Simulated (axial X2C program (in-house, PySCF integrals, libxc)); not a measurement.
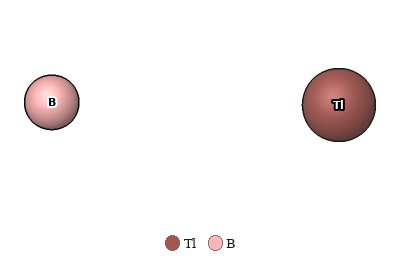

*The molecule at the reference distance of 3.045 Å.*

Relativistic diatomic calculation for TlB⁺

- system: TlB⁺, single determinant with M_S = 1/2 and |Λ| = 0.
- method: HF, spin-free X2C-1e, Tl dyall-cv3z, B dyall-v3z (cores contracted) (axial X2C program (in-house, PySCF integrals, libxc))

**Key numbers**

| quantity | value |
| --- | --- |
| outcome | converged |
| largest ⟨S²⟩ along the curve | 0.77 |
| hardware | 1 thread of AMD EPYC (Zen 3), 24 GiB of memory available, shared host |
| wall time | 2.1 s |
| peak memory | 0.99 GiB |

**Remarks**

Hartree–Fock lacks correlation, so it usually binds too weakly. Caveats: 5 of the 10 points asked for were kept.

**Input file**
```
{"zs": [81, 5], "q": 1, "bas": ["dyall-cv3z", "dyall-v3z"], "levels": ["PBE0", "HF", "PBEsol"], "cc": true, "r0": 2.29, "thr": -2.0, "nmax": 90, "npts": 10, "nst": 2, "ntry": 6}
```

The line is the task of a batch: nuclear charges, charge, bases, the levels to run, a first guess of the distance and further settings. This report covers HF without spin-orbit coupling. The log is that of the reference distance 3.045 Å.

Launched within a batch (the task file carries these settings):
```bash
python <driver script> task.json out
```

**The program's output**
```
spin-free X2C-1e  HF
basis functions 204  fitting functions 1133  grid points 5083
iter        total energy     max residual
   1     -20268.122927172     6.02e-01
   2     -20268.157514732     1.69e-02
   3     -20268.158642497     2.89e-02
   4     -20268.159116537     4.42e-03
   5     -20268.159161510     7.82e-04
   6     -20268.159177879     1.22e-03
   7     -20268.159179610     3.25e-04
   8     -20268.159180084     1.57e-04
   9     -20268.159180176     1.02e-04
  10     -20268.159180206     1.20e-05
  11     -20268.159180211     1.37e-05
  12     -20268.159180212     5.47e-06
  13     -20268.159180212     9.51e-07
converged
one-electron -27878.15616823  Coulomb 7924.03840508  exact exchange -384.42459289  xc functional 0.00000000  nuclear repulsion 70.38317584
correlated 15  virtual 253  natural virtual 90  E(MP2) -0.491764423  MP2 remainder -0.027823015
iter   CCSD correlation   residual
   1     -0.434851541   1.55e-01
   2     -0.451565135   6.03e-02
   3     -0.452847629   2.44e-02
   4     -0.452962025   7.00e-03
   5     -0.453059983   2.52e-03
   6     -0.453070051   1.20e-03
   7     -0.453063835   3.39e-04
   8     -0.453069875   1.01e-04
   9     -0.453068543   3.31e-05
  10     -0.453068839   1.32e-05
  11     -0.453068670   4.02e-06
  12     -0.453068645   1.51e-06
  13     -0.453068657   6.02e-07
(T) -0.013432006240188778  T1 0.0154  D1 0.0436  max T2 0.069
```

**The points of the curve**

```
R (Å)    E (hartree)  dipole (D; origin at the first atom, positive when the second is positive)  highest filled (eV)  lowest empty (eV)
2.862  −20268.156544                                                                        3.61               −13.78              −4.82
2.954  −20268.158156                                                                        3.48               −13.69              −4.73
3.045  −20268.159180                                                                        3.34               −13.59              −4.65
3.152  −20268.159808                                                                        3.17               −13.47              −4.58
3.258  −20268.159983                                                                        3.01               −13.34              −4.53
```

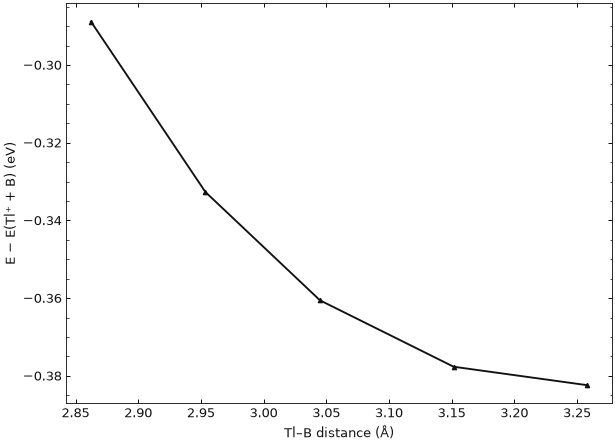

*Energy at 5 bond lengths, for one set of occupations held fixed; the line joins the points.*

The lowest point is at 3.26 Å, the end of the range, so no minimum is bracketed. The lowest point lies 0.38 eV below Tl⁺ + B.

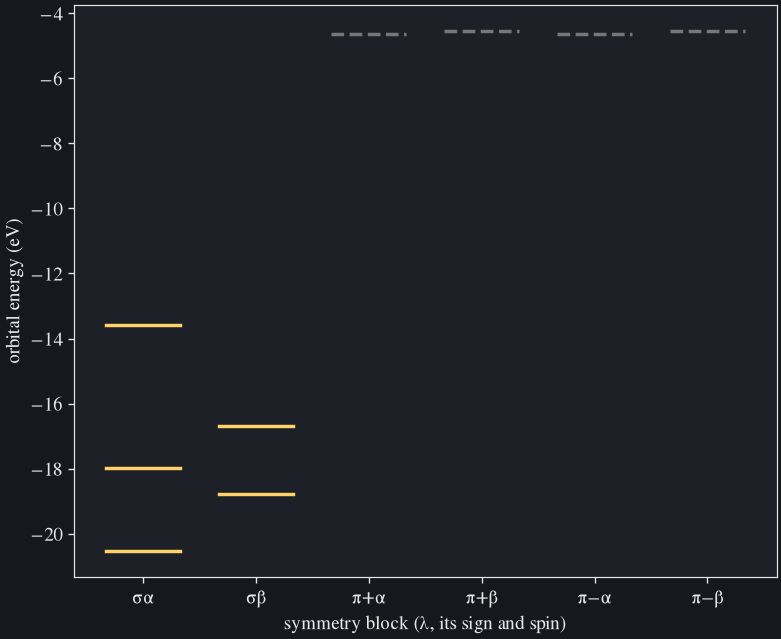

*Orbital energies near the frontier at 3.04 Å, filled (solid) and empty (dashed); a label such as π−α means λ = −1 and α spin.*

The highest filled orbital (σα; 73 % B p, 15 % Tl p) lies at −13.59 eV, the lowest empty one (π−α; 68 % Tl p, 31 % B p) at −4.65 eV.
